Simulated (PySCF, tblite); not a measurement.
# C₁₁H₁₀O: changes of charge

Wanted: changes of charge for C₁₁H₁₀O (`COc1cccc2ccccc12`).

Programs: tblite 0.8.0 and PySCF 2.14.0, with routines of our own; each step states its level. All values are computed. Atoms count from 0.

## 1. The system as given

22 atoms, charge 0, multiplicity 1; geometry from: start built from the parent or by distance geometry.

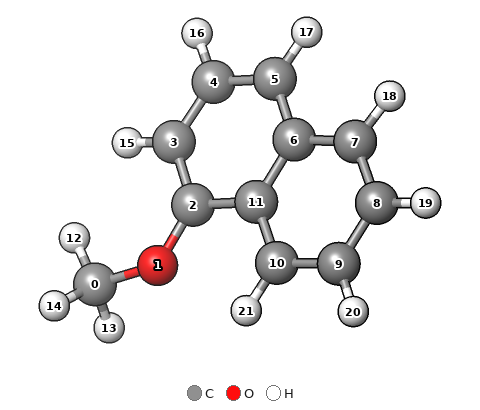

The starting geometry (carbon grey, oxygen red, hydrogen white).

## 2. Geometry optimisation with GFN2-xTB

What the job is given:

```
{"job": {"kind": "relax", "xc": "GFN2-xTB", "basis": "xTB"}, "charge": 0, "multiplicity": 1}
C      3.318600    -0.913200    -0.379000
O      1.908500    -0.926200    -0.314500
C      1.048500     0.076500    -0.154600
C      1.338000     1.437700    -0.092900
C      0.391300     2.402800     0.073500
C     -0.962500     2.084500     0.110600
C     -1.279200     0.754000     0.024100
C     -2.590000     0.350800     0.089200
C     -2.955500    -1.007000     0.000500
C     -2.016500    -1.984100    -0.128000
C     -0.680200    -1.594200    -0.191100
C     -0.334500    -0.249000    -0.100500
H      3.692500     0.144100    -0.303100
H      3.687500    -1.498900     0.503700
H      3.721100    -1.408500    -1.262700
H      2.375900     1.718800    -0.092000
H      0.657300     3.466500     0.131400
H     -1.734800     2.819400     0.221600
H     -3.421900     1.046000     0.197000
H     -4.012000    -1.300500     0.051500
H     -2.248500    -3.024900    -0.196200
H      0.075400    -2.356000    -0.291000
```

Run with:

```
> OMP_NUM_THREADS=1 python redox_run.py task.json out
```

The driver reads the jobs from task.json and runs them one after another.

The log of the run:

```text
step      E/eV     max force
  0    -889.38619    3.350
  1    -889.69756    1.593
  2    -889.78478    0.592
  3    -889.81807    0.507
  4    -889.84666    0.349
  5    -889.85793    0.234
  6    -889.86616    0.187
  7    -889.87127    0.226
  8    -889.87467    0.129
  9    -889.87686    0.104
 10    -889.87874    0.094
 11    -889.88040    0.106
 12    -889.88189    0.094
 13    -889.88354    0.103
 14    -889.88568    0.111
 15    -889.88823    0.109
 16    -889.89054    0.123
 17    -889.89212    0.076
 18    -889.89311    0.079
 19    -889.89394    0.061
 20    -889.89469    0.066
 21    -889.89527    0.056
 22    -889.89575    0.051
 23    -889.89615    0.043
 24    -889.89645    0.039
 25    -889.89664    0.031
 26    -889.89679    0.033
 27    -889.89697    0.039
 28    -889.89717    0.031
 29    -889.89737    0.027
 30    -889.89751    0.026
 31    -889.89761    0.023
 32    -889.89769    0.023
 33    -889.89774    0.020
 34    -889.89779    0.018
 35    -889.89783    0.016
 36    -889.89788    0.018
 37    -889.89795    0.023
 38    -889.89807    0.031
 39    -889.89829    0.049
 40    -889.89868    0.078
 41    -889.89940    0.131
 42    -889.90055    0.201
 43    -889.90311    0.247
 44    -889.90884    0.210
 45    -889.91265    0.433
 46    -889.92438    0.264
 47    -889.93356    0.342
 48    -889.94409    0.407
 49    -889.94790    0.598
 50    -889.95836    0.285
 51    -889.96759    0.183
 52    -889.98207    0.414
 53    -889.98962    0.187
 54    -889.99831    0.303
 55    -890.00337    0.183
 56    -890.00651    0.182
 57    -890.01071    0.146
 58    -890.01226    0.270
 59    -890.01559    0.097
 60    -890.01654    0.069
 61    -890.01787    0.060
 62    -890.01847    0.074
 63    -890.01901    0.051
 64    -890.01935    0.051
 65    -890.01981    0.049
 66    -890.02024    0.042
 67    -890.02056    0.036
 68    -890.02081    0.033
 69    -890.02105    0.037
 70    -890.02128    0.030
 71    -890.02144    0.023
 72    -890.02154    0.024
 73    -890.02162    0.025
 74    -890.02172    0.027
 75    -890.02185    0.029
 76    -890.02196    0.029
 77    -890.02206    0.026
 78    -890.02215    0.021
 79    -890.02226    0.020
 80    -890.02235    0.017
 81    -890.02241    0.018
 82    -890.02245    0.015
 83    -890.02249    0.013
 84    -890.02252    0.011
 85    -890.02255    0.009
```

The steps of the relaxation: (not every step is listed)

| step | energy from step 0 (eV) | largest force (eV/Å) |
| --- | --- | --- |
| 0 | 0.0000 | 3.3504 |
| 1 | -0.3114 | 1.5934 |
| 2 | -0.3986 | 0.5918 |
| 3 | -0.4319 | 0.5071 |
| 4 | -0.4605 | 0.3489 |
| 5 | -0.4717 | 0.2344 |
| 6 | -0.4800 | 0.1871 |
| 7 | -0.4851 | 0.2264 |
| 8 | -0.4885 | 0.1290 |
| 15 | -0.5020 | 0.1089 |
| 22 | -0.5096 | 0.0512 |
| 29 | -0.5112 | 0.0266 |
| 36 | -0.5117 | 0.0176 |
| 43 | -0.5169 | 0.2469 |
| 50 | -0.5722 | 0.2851 |
| 57 | -0.6245 | 0.1460 |
| 64 | -0.6332 | 0.0508 |
| 71 | -0.6352 | 0.0234 |
| 78 | -0.6360 | 0.0212 |
| 80 | -0.6362 | 0.0175 |
| 81 | -0.6362 | 0.0177 |
| 82 | -0.6363 | 0.0153 |
| 83 | -0.6363 | 0.0132 |
| 84 | -0.6363 | 0.0108 |
| 85 | -0.6364 | 0.0094 |

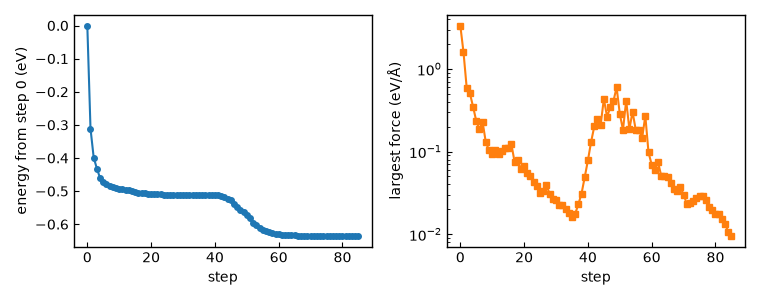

Energy and largest force along the relaxation.

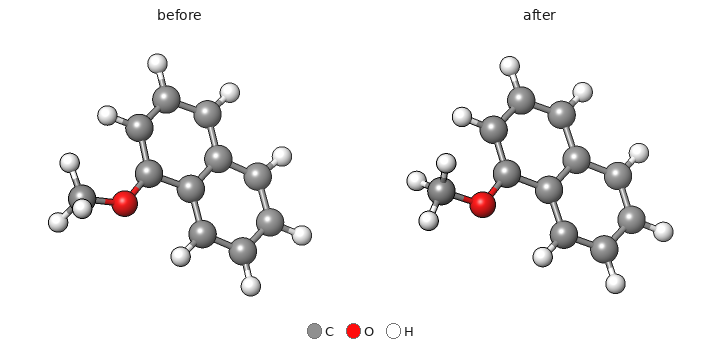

Before and after, at one scale.

Close pairs (by a distance rule), those that changed most:

| bond | before (Å) | after (Å) | change (Å) |
| --- | --- | --- | --- |
| C7–C8 | 1.409 | 1.367 | -0.042 |
| C3–C4 | 1.362 | 1.403 | +0.041 |
| C5–C6 | 1.370 | 1.411 | +0.041 |
| C8–C9 | 1.361 | 1.402 | +0.041 |
| C6–C7 | 1.373 | 1.410 | +0.037 |
| C6–C11 | 1.383 | 1.417 | +0.034 |
| O1–C2 | 1.331 | 1.363 | +0.032 |
| C0–H12 | 1.124 | 1.095 | -0.029 |

The next job starts from the end point, and lists it.

## 3. Infrared spectrum with GFN2-xTB

What the job is given:

```
{"job": {"kind": "ir", "xc": "GFN2-xTB", "basis": "xTB"}, "charge": 0, "multiplicity": 1}
C      3.301979    -0.743638    -0.399618
O      1.925943    -1.019005    -0.324781
C      1.060892     0.019082    -0.146221
C      1.431838     1.333536    -0.003124
C      0.459930     2.329987     0.173890
C     -0.868404     2.021453     0.207854
C     -1.289432     0.681927     0.065556
C     -2.651863     0.319337     0.097152
C     -3.035942    -0.985659    -0.036886
C     -2.074021    -1.990070    -0.214903
C     -0.744372    -1.672248    -0.253421
C     -0.320115    -0.336615    -0.112625
H      3.533722    -0.077407    -1.237070
H      3.677614    -0.302159     0.529359
H      3.786227    -1.705677    -0.562244
H      2.469851     1.625740    -0.024458
H      0.786384     3.353706     0.285089
H     -1.611742     2.792806     0.344781
H     -3.389696     1.097643     0.231492
H     -4.082814    -1.251418    -0.006823
H     -2.391695    -3.016877    -0.322472
H      0.004895    -2.435674    -0.392912
```

The log of the run:

```text
mode    cm-1     km/mol
  1      80.2      2.85
  2     127.4      4.18
  3     163.7      0.11
  4     196.6      1.70
  5     220.7      0.10
  6     266.9      1.01
  7     327.4      0.29
  8     388.7      0.20
  9     435.3      0.79
 10     437.1      0.14
 11     473.7      2.68
 12     505.7      0.09
 13     537.3      5.58
 14     580.9      3.30
 15     604.0      4.88
 16     717.6      1.41
 17     728.2     19.52
 18     759.0      0.13
 19     778.5      0.21
 20     806.4     48.57
 21     856.8      2.72
 22     861.2      0.03
 23     879.4      0.01
 24     914.7      0.05
 25     919.7      0.46
 26     928.6      0.02
 27     993.4     11.75
 28    1080.6      0.68
 29    1100.9     73.26
 30    1120.4      8.37
 31    1121.3      2.66
 32    1157.5      9.37
 33    1169.1     12.81
 34    1179.9      2.38
 35    1202.1      5.84
 36    1228.2      9.23
 37    1243.1     59.01
 38    1251.1     87.93
 39    1345.3      0.40
 40    1372.4     61.81
 41    1401.4     11.04
 42    1405.2     14.37
 43    1422.1      0.10
 44    1453.5     62.05
 45    1471.8      5.23
 46    1485.5      8.77
 47    1510.0     30.74
 48    1571.1     68.61
 49    1607.6     25.50
 50    1610.8      2.30
 51    2929.0     41.84
 52    2943.7     36.62
 53    3023.2     18.04
 54    3068.6      5.34
 55    3074.8      9.63
 56    3077.0     29.16
 57    3085.8     72.88
 58    3087.9     79.07
 59    3103.8     45.05
 60    3105.9     20.51
ZPE 457.571  H(298)-E 485.867  G(298)-E 366.521 kJ/mol  S 400.29 J/(mol K)
```

Which atoms move in the most intense modes:

| cm⁻¹ | km/mol | atoms |
| --- | --- | --- |
| 1101 | 73.3 | O1 29 %, C0 18 % |
| 1243 | 59.0 | H21 19 %, C11 19 % |
| 1251 | 87.9 | H18 16 %, C2 16 %, H21 14 % |
| 1372 | 61.8 | C10 17 %, C8 13 %, C5 12 %, C2 11 % |
| 1454 | 62.0 | C11 17 %, C6 16 % |
| 1571 | 68.6 | C9 15 %, C6 14 %, C3 14 %, C11 13 % |
| 3086 | 72.9 | H19 31 %, H20 25 %, H17 16 %, H16 10 % |
| 3088 | 79.1 | H17 41 %, H16 19 %, H19 12 % |

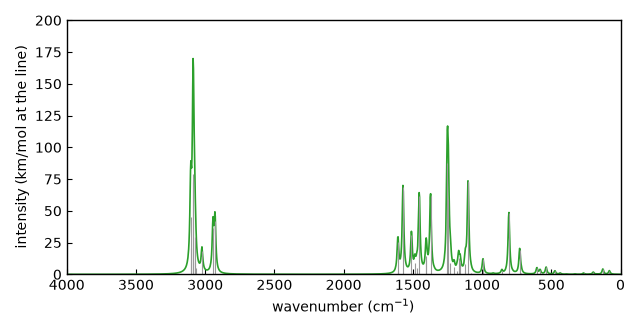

The infrared spectrum from these modes, unscaled. Lines are broadened to a width of 14 cm⁻¹ (Lorentzian).

## 4. Geometry optimisation at PBE0-D3(BJ)/def2-SVP

Settings changed since step 3:

```diff
@@ -1,2 +1,2 @@
-{"job": {"kind": "ir", "xc": "GFN2-xTB", "basis": "xTB"}, "charge": 0, "multiplicity": 1}
+{"job": {"xc": "PBE0", "basis": "def2-SVP", "d3": "d3bj", "grid": 1, "kind": "geom"}, "charge": 0, "multiplicity": 1}
 C      3.301979    -0.743638    -0.399618
```

The log of the run:

```text
step   0  E = -499.49609329  max force = 0.013004
step   1  E = -499.49800095  max force = 0.001642
step   2  E = -499.49801757  max force = 0.000437
step   3  E = -499.49801453  max force = 0.000232
step   4  E = -499.49801413  max force = 0.000120
optimisation converged
```

Wall time 2.2 min (1 thread of Arm Neoverse V2, shared host); peak memory 1.1 GiB.

Relaxation path:

| step | energy from step 0 (eV) | largest force component (eV/Å) |
| --- | --- | --- |
| 0 | 0.0000 | 0.6687 |
| 1 | -0.0519 | 0.0844 |
| 2 | -0.0524 | 0.0225 |
| 3 | -0.0523 | 0.0119 |
| 4 | -0.0523 | 0.0062 |

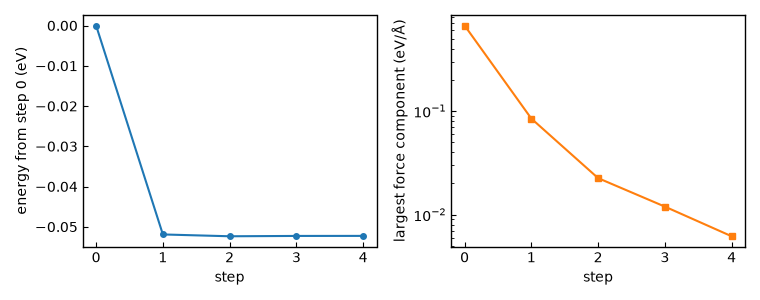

Energy and force, step by step.

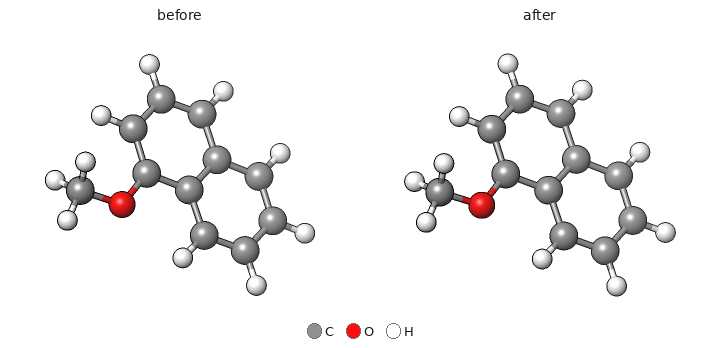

The geometry before (left) and after (right).

Distances of close pairs at the start and the end, largest changes first:

| bond | before (Å) | after (Å) | change (Å) |
| --- | --- | --- | --- |
| O1–C2 | 1.363 | 1.347 | -0.016 |
| C4–H16 | 1.080 | 1.093 | +0.012 |
| C5–H17 | 1.080 | 1.092 | +0.012 |
| C9–H20 | 1.080 | 1.092 | +0.012 |
| C7–H18 | 1.081 | 1.093 | +0.012 |
| C8–H19 | 1.080 | 1.093 | +0.012 |
| C10–H21 | 1.079 | 1.091 | +0.012 |
| C3–C4 | 1.403 | 1.415 | +0.012 |

The next job starts from the end point, and lists it.

| at the end point | value |
| --- | --- |
| point group (found at 0.08 Å tolerance) | Cs |
| rotational constants (GHz, main isotopes) | 1.645, 0.835, 0.556 |
| dipole moment (D) | 1.54 |

## 5. Single point (C₁₁H₁₀O): wB97X-D3(BJ)/ma-def2-SVP

Geometry: PBE0-D3(BJ)/def2-SVP.

What the job is given:

```
{"job": {"kind": "sp", "xc": "wB97X", "basis": "ma-def2-SVP", "d3": "d3bj", "grid": 2}, "charge": 0, "multiplicity": 1}
C      3.286015    -0.777570    -0.370673
O      1.910766    -1.029086    -0.316445
C      1.066029     0.007213    -0.149189
C      1.460202     1.324175    -0.015837
C      0.489461     2.338816     0.155907
C     -0.850137     2.044136     0.193605
C     -1.286484     0.698857     0.058642
C     -2.659494     0.344606     0.090217
C     -3.057328    -0.965903    -0.043215
C     -2.097133    -1.987259    -0.215045
C     -0.755773    -1.679196    -0.250244
C     -0.322600    -0.338369    -0.115158
H      3.546491    -0.111682    -1.212191
H      3.656108    -0.325336     0.566311
H      3.778707    -1.746954    -0.517314
H      2.515085     1.596786    -0.040706
H      0.825123     3.373375     0.259904
H     -1.593596     2.833114     0.327031
H     -3.400402     1.137076     0.223697
H     -4.119725    -1.219753    -0.016332
H     -2.421837    -3.024988    -0.320691
H     -0.003396    -2.457403    -0.382728
```

The log of the run:

```text
coarse grid: 19232 points
cycle   1  E = -500.1529781432  dE =  2.869e+00  |g| = 5.199e-01  |ddm| = 1.443e+01
cycle   2  E = -500.1864236293  dE = -3.345e-02  |g| = 4.478e-01  |ddm| = 4.433e+00
cycle   3  E = -500.2216211915  dE = -3.520e-02  |g| = 7.742e-02  |ddm| = 1.741e+00
cycle   4  E = -500.2228815068  dE = -1.260e-03  |g| = 2.958e-02  |ddm| = 5.382e-01
cycle   5  E = -500.2231010602  dE = -2.196e-04  |g| = 7.215e-03  |ddm| = 1.673e-01
cycle   6  E = -500.2231186705  dE = -1.761e-05  |g| = 2.385e-03  |ddm| = 4.038e-02
cycle   7  E = -500.2231218511  dE = -3.181e-06  |g| = 1.056e-03  |ddm| = 1.358e-02
final grid: 188216 points
cycle   8  E = -500.2911298083  dE = -3.059e-05  |g| = 5.594e-03  |ddm| = 2.168e-01
cycle   9  E = -500.2911295030  dE =  3.053e-07  |g| = 6.123e-03  |ddm| = 4.342e-02
cycle  10  E = -500.2911361165  dE = -6.613e-06  |g| = 3.783e-04  |ddm| = 1.699e-02
cycle  11  E = -500.2911361681  dE = -5.160e-08  |g| = 2.105e-04  |ddm| = 2.743e-03
cycle  12  E = -500.2911361864  dE = -1.828e-08  |g| = 6.709e-05  |ddm| = 1.653e-03
cycle  13  E = -500.2911361894  dE = -2.999e-09  |g| = 3.190e-05  |ddm| = 3.450e-04
converged SCF energy = -500.2911361894
```

Wall time 34 s (1 thread of Arm Neoverse V2, shared host); peak memory 1.3 GiB.

## 6. Single point (C11H10O+ (doublet)): wB97X-D3(BJ)/ma-def2-SVP

Geometry: PBE0-D3(BJ)/def2-SVP, that of another charge or spin state.

Settings changed since step 5:

```diff
@@ -1,2 +1,2 @@
-{"job": {"kind": "sp", "xc": "wB97X", "basis": "ma-def2-SVP", "d3": "d3bj", "grid": 2}, "charge": 0, "multiplicity": 1}
+{"job": {"kind": "sp", "xc": "wB97X", "basis": "ma-def2-SVP", "d3": "d3bj", "grid": 2}, "charge": 1, "multiplicity": 2}
 C      3.286015    -0.777570    -0.370673
```

The log of the run:

```text
final grid: 188216 points
cycle   1  E = -499.9972656493  dE = -1.797e-02  |g| = 1.243e-01  |ddm| = 1.192e+00
cycle   2  E = -500.0010651667  dE = -3.800e-03  |g| = 1.007e-01  |ddm| = 1.277e+00
cycle   3  E = -500.0062965588  dE = -5.231e-03  |g| = 1.727e-02  |ddm| = 3.564e-01
cycle   4  E = -500.0065818910  dE = -2.853e-04  |g| = 7.229e-03  |ddm| = 9.343e-02
cycle   5  E = -500.0067800712  dE = -1.982e-04  |g| = 2.919e-03  |ddm| = 6.050e-02
cycle   6  E = -500.0068116027  dE = -3.153e-05  |g| = 2.203e-03  |ddm| = 2.002e-02
cycle   7  E = -500.0068277530  dE = -1.615e-05  |g| = 1.361e-03  |ddm| = 1.852e-02
cycle   8  E = -500.0068377423  dE = -9.989e-06  |g| = 9.254e-04  |ddm| = 1.379e-02
cycle   9  E = -500.0068425843  dE = -4.842e-06  |g| = 4.246e-04  |ddm| = 1.094e-02
cycle  10  E = -500.0068436085  dE = -1.024e-06  |g| = 2.627e-04  |ddm| = 5.140e-03
cycle  11  E = -500.0068438410  dE = -2.325e-07  |g| = 1.139e-04  |ddm| = 2.232e-03
cycle  12  E = -500.0068438946  dE = -5.358e-08  |g| = 6.444e-05  |ddm| = 9.282e-04
cycle  13  E = -500.0068439149  dE = -2.032e-08  |g| = 3.656e-05  |ddm| = 6.193e-04
cycle  14  E = -500.0068439206  dE = -5.710e-09  |g| = 2.218e-05  |ddm| = 3.176e-04
converged SCF energy = -500.0068439206
```

Wall time 72 s (1 thread of Arm Neoverse V2, shared host); peak memory 1.6 GiB.

## 7. Optimising the geometry with GFN2-xTB

This step treats C₁₁H₁₀O+ (doublet), labelled `CO[C]1[CH+]C=Cc2ccccc21` (the label fixes atoms and charge, not where charge and spin sit).

What the job is given:

```
{"job": {"kind": "relax", "xc": "GFN2-xTB", "basis": "xTB"}, "charge": 1, "multiplicity": 2}
C      3.302300    -0.783700    -0.376000
O      1.900000    -1.020400    -0.339500
C      1.083500    -0.000400    -0.146000
C      1.457700     1.338800    -0.036400
C      0.486200     2.335000     0.167200
C     -0.861100     2.042400     0.184800
C     -1.286100     0.704700     0.047600
C     -2.648000     0.353600     0.095200
C     -3.048300    -0.972700    -0.044400
C     -2.106500    -1.989900    -0.209700
C     -0.762700    -1.683200    -0.257100
C     -0.331100    -0.345100    -0.115300
H      3.535300    -0.109300    -1.195600
H      3.663500    -0.327300     0.557400
H      3.771200    -1.730000    -0.516800
H      2.508700     1.598700    -0.019700
H      0.826300     3.379500     0.262900
H     -1.597100     2.821700     0.323500
H     -3.402500     1.142900     0.232100
H     -4.110400    -1.216900    -0.007500
H     -2.429400    -3.012500    -0.315600
H     -0.006400    -2.452500    -0.383500
```

The log of the run:

```text
step      E/eV     max force
  0    -877.61040    1.363
  1    -877.67820    0.474
  2    -877.69150    0.235
  3    -877.70120    0.200
  4    -877.70413    0.098
  5    -877.70523    0.083
  6    -877.70624    0.067
  7    -877.70711    0.083
  8    -877.70775    0.061
  9    -877.70827    0.057
 10    -877.70878    0.050
 11    -877.70922    0.051
 12    -877.70956    0.049
 13    -877.70981    0.034
 14    -877.71004    0.031
 15    -877.71022    0.034
 16    -877.71034    0.025
 17    -877.71042    0.017
 18    -877.71047    0.015
 19    -877.71052    0.014
 20    -877.71055    0.011
 21    -877.71057    0.011
 22    -877.71060    0.012
 23    -877.71063    0.012
 24    -877.71066    0.014
 25    -877.71069    0.011
 26    -877.71072    0.012
 27    -877.71075    0.012
 28    -877.71077    0.009
```

The steps of the relaxation:

| step | energy from step 0 (eV) | largest force (eV/Å) |
| --- | --- | --- |
| 0 | 0.0000 | 1.3633 |
| 1 | -0.0678 | 0.4742 |
| 2 | -0.0811 | 0.2346 |
| 3 | -0.0908 | 0.1995 |
| 4 | -0.0937 | 0.0983 |
| 5 | -0.0948 | 0.0829 |
| 6 | -0.0958 | 0.0671 |
| 7 | -0.0967 | 0.0831 |
| 8 | -0.0974 | 0.0612 |
| 9 | -0.0979 | 0.0569 |
| 10 | -0.0984 | 0.0495 |
| 11 | -0.0988 | 0.0510 |
| 12 | -0.0992 | 0.0488 |
| 13 | -0.0994 | 0.0343 |
| 14 | -0.0996 | 0.0306 |
| 15 | -0.0998 | 0.0343 |
| 16 | -0.0999 | 0.0246 |
| 17 | -0.1000 | 0.0171 |
| 18 | -0.1001 | 0.0147 |
| 19 | -0.1001 | 0.0136 |
| 20 | -0.1001 | 0.0112 |
| 21 | -0.1002 | 0.0107 |
| 22 | -0.1002 | 0.0122 |
| 23 | -0.1002 | 0.0124 |
| 24 | -0.1003 | 0.0137 |
| 25 | -0.1003 | 0.0110 |
| 26 | -0.1003 | 0.0117 |
| 27 | -0.1003 | 0.0117 |
| 28 | -0.1004 | 0.0089 |

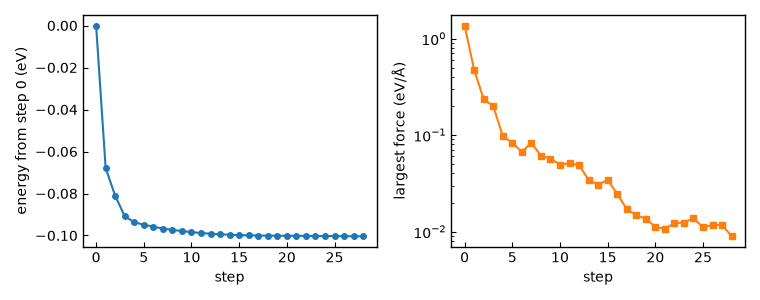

Energy and largest force along the relaxation.

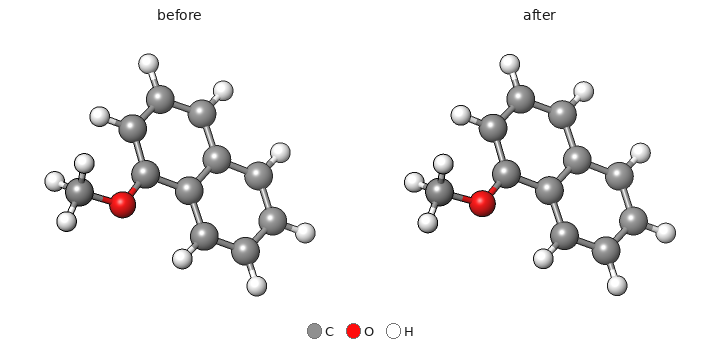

The geometry before (left) and after (right).

Distances of close pairs at the start and the end, largest changes first:

| bond | before (Å) | after (Å) | change (Å) |
| --- | --- | --- | --- |
| C3–C4 | 1.406 | 1.380 | -0.027 |
| C4–H16 | 1.103 | 1.079 | -0.023 |
| C0–H14 | 1.065 | 1.089 | +0.023 |
| C7–H18 | 1.100 | 1.080 | -0.021 |
| C2–C3 | 1.395 | 1.411 | +0.016 |
| C10–C11 | 1.413 | 1.398 | -0.015 |
| C2–C11 | 1.456 | 1.442 | -0.015 |
| C4–C5 | 1.379 | 1.393 | +0.014 |

The next job starts from the end point, and lists it.

(Part 1 of 2 ends here.)
